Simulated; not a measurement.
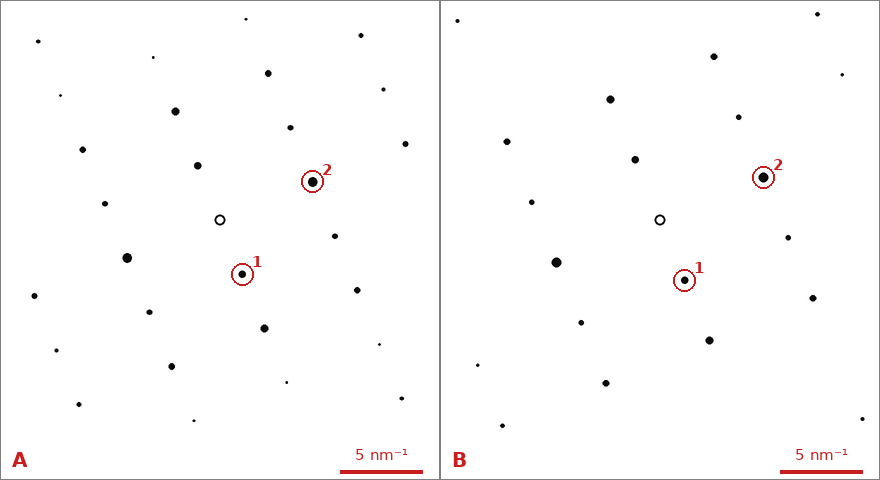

Kinematic electron diffraction patterns (120 kV, B = 0.5 Å², same scale) along [101] of the run's own cell, for the start and the end of one relaxation of NiPdO2 with the program, DFT PBE, scalar-relativistic, plane waves, PAW. k mesh 12×12×12. The start is a generated model structure, and the relaxation ends in the nearest stationary point of its symmetry, not necessarily the ground state. Spot 1 is 0 -1 0 and spot 2 is 1 0 -1 in both.

Start structure:

```yaml
crystal:
  lattice:
    - [1.62521, 0.93832, 6.13610]
    - [-1.62521, 0.93832, 6.13610]
    - [0.00000, -1.87663, 6.13610]
  atoms:
    - { symbol: Pd, position: [0.00000, 0.00000, 0.00000] }
    - { symbol: Ni, position: [0.50000, 0.50000, 0.50000] }
    - { symbol: O, position: [0.10660, 0.10660, 0.10660] }
    - { symbol: O, position: [0.89340, 0.89340, 0.89340] }
```

Question: Which pattern belongs to the start structure, and which to the relaxed one?

Answer: A is the start: its cell gives d(1) = 2.783 Å, d(2) = 1.625 Å and an angle of 90.0°. B is the relaxed structure, with d(1) = 2.498 Å (-10.2 %), d(2) = 1.457 Å (-10.4 %) and 90.0°.

Question: What did the relaxation do to the structure and the energy?

Answer: The volume changed by -21.8 % to 10.98 Å³ an atom; with the mean shift removed, the atoms moved by up to 0.09 Å relative to the cell (O most); the space group stayed R-3m (No. 166); the free energy fell by 310 meV an atom. Relaxed cell: a = 6.207 Å, b = 6.207 Å, c = 6.207 Å, α = 27.14°, β = 27.14°, γ = 27.14°.

The PBE cell relaxation behind this (4 atoms in its input) needed 4 min of wall time on 2 threads of Arm Neoverse V1, with a peak memory of 0.74 GiB. Launch command: `dft run input.yaml --threads 2 --pin off --max-ram 2662MiB --backend cpu --events-out ev --progress --plain --runs-dir out`. The host was shared, so the time is rough. The program was a development build.
